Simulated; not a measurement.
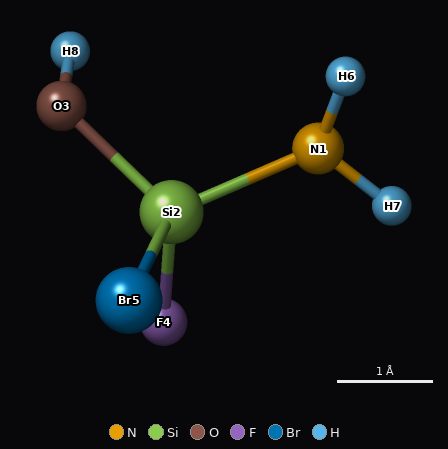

Figure 1. The structure (ball-and-stick view, seen at a tilt; atoms are numbered from 1 in the order of the input). Bond lengths as drawn: Br–Si 2.20 Å, F–Si 1.59 Å, H–N 1.01 Å, H–O 0.96 Å, N–Si 1.69 Å and O–Si 1.62 Å.

Single-point calculation of SiNH$_{3}$BrOF

- system: SiNH$_{3}$BrOF, SMILES N[Si](O)(F)Br
- method: RKS wB97/aug-cc-pVDZ

The geometry comes from this level: PBE0-D4/def2-TZVP.

## Input
```yaml
crystal:
  periodic: [true, true, true]
  atoms:
    - {symbol: N, position_ang: [-1.136136, 0.014838, 0.411751]}
    - {symbol: Si, position_ang: [0.361375, 0.118327, -0.367318]}
    - {symbol: O, position_ang: [1.477856, -0.801264, 0.365235]}
    - {symbol: F, position_ang: [0.091193, -0.334463, -1.863717]}
    - {symbol: Br, position_ang: [1.271588, 2.121401, -0.475509]}
    - {symbol: H, position_ang: [-1.213490, 0.265234, 1.384538]}
    - {symbol: H, position_ang: [-1.972677, 0.256037, -0.095934]}
    - {symbol: H, position_ang: [1.212592, -1.697309, 0.585155]}
basis:
  gaussian: {orbitals: aug-cc-pVDZ}
hamiltonian: {xc: {name: wB97}}
accuracy: high
```

Hardware: 4 threads of Arm Neoverse V1, 23 GiB of memory available, shared host.

Launched with:
```bash
dft run in.yaml --threads 4 --pin off --events-out ev --progress --plain --max-ram 10444MiB
```

## What the program printed
```
Error: YAML parse error: error: line 2 column 3: crystal: missing field `lattice` (a structure is typed as `lattice` and `atoms`, a molecule's as `atoms` in Å alone, or read from a run's directory, `checkpoint`)
 --> <input>:2:3
  |
1 | crystal:
2 |   periodic: [true, true, true]
  |   ^ crystal: missing field `lattice` (a structure is typed as `lattice` and `atoms`, a molecule's as `atoms` in Å alone, or read from a run's directory, `checkpoint`)
3 |   atoms:
4 |     - {symbol: N, position_ang: [-1.136136, 0.014838, 0.411751]}
  |
```

## Outcome

- outcome: refused by the program

This input holds a deliberate fault: periodic. The program refused the input: “YAML parse error: error: line 2 column 3: crystal: missing field `lattice` (a structure is typed as `lattice` and `atoms`, a molecule's as `atoms` in Å alone, or read from a run's directory, `checkpoint`) --> <input>:2:3 | 1 | crystal: 2 | periodic: [true, true, true] | ^ crystal: missing field `lattice` (a structure …”

Run time: the run behind this (8 atoms in its input) lasted 0.05 s of wall time on 4 threads of Arm Neoverse V1. The machine was shared with other jobs. The program was a development build.
